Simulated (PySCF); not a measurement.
## Electronic structure of C₄H₅NOSi in real space

```xyz
12

C     2.2091    0.1707    0.3692
C     1.1606   -0.3120   -0.2834
Si   -0.5580    0.4442   -0.2775
C    -1.1035    0.8048    1.4752
N    -1.4187    1.0273    2.5538
C    -1.8097   -0.8587   -0.9460
O    -1.4657   -1.8607   -1.5164
H     3.1772   -0.3040    0.3295
H     2.1474    1.0606    0.9752
H     1.2848   -1.2133   -0.8738
H    -0.7294    1.6949   -1.0239
H    -2.8928   -0.6544   -0.8080
```

Geometry: GFN2-xTB.

The calculation used PBE0/def2-SVPD, SCF density, gas phase (PySCF).

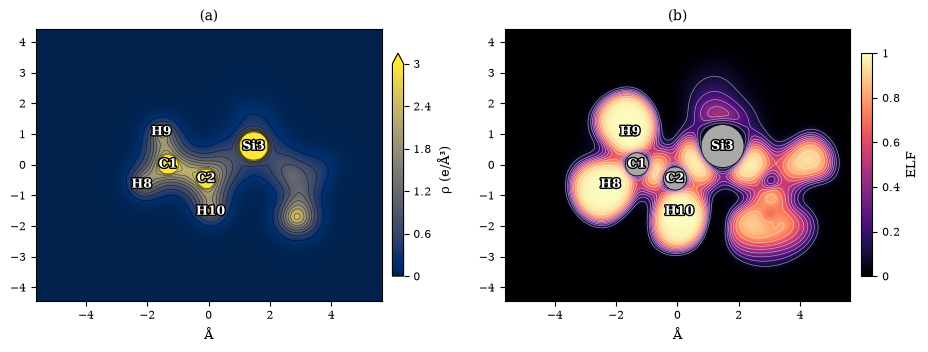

Figure 1. (a) total electron density; (b) ELF on the plane of atoms C1, C2 and H10. Grey discs cover the atomic cores in the ELF map.

What does the map show?

Answer.
- Atoms in the plane: C, Si and H.
- C–C (1.33 Å): ρ at the midpoint is about 2.3 e/Å³; the ELF peaks at about 0.90 between the atoms: a short, multiple covalent bond.
- C–Si (1.88 Å): ρ at the midpoint is about 0.96 e/Å³; the ELF peaks at about 0.95 between the atoms (localised, covalent bonding).
- C–H (1.08 Å): ρ at the midpoint is about 2 e/Å³; the ELF climbs to about 1 towards the hydrogen, as it does in any bond to H; an ordinary covalent bond to hydrogen.
- The ELF also peaks beside O7, away from the bonds: lone-pair regions.

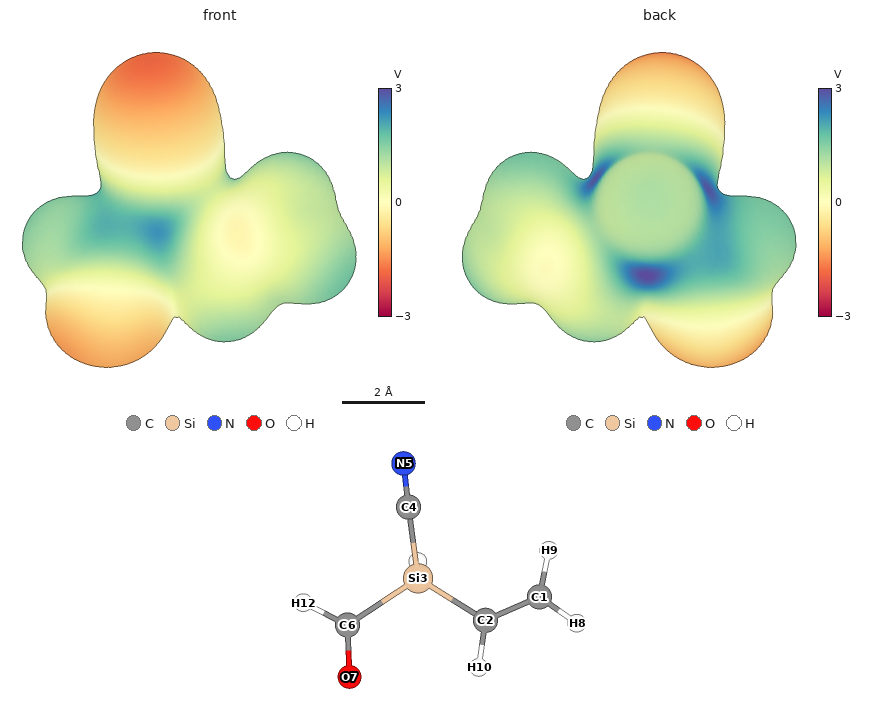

Figure 2. The electrostatic potential painted on the density surface at 0.004 e/bohr³, seen from the front and from behind; red is negative and blue positive. The bare structure is drawn below in the same view.

Which sites attract a positive test charge, and which a negative one?

Answer. A positive charge is drawn to the negative regions and a negative charge to the positive ones. The most negative region (about −1.8 V) lies over N5, the most positive (about +2.8 V) over Si3. N5 is a likely acceptor of a hydrogen bond.

What dipole moment does the calculation give?

Answer. Its dipole moment is 2.84 D.

The TDDFT PBE0/def2-SVPD run behind this (12 atoms in its input) needed 80 s of wall time on one thread of Intel Xeon at 2.5 GHz, with a peak memory of 0.74 GiB. The host was shared, so the time is rough.
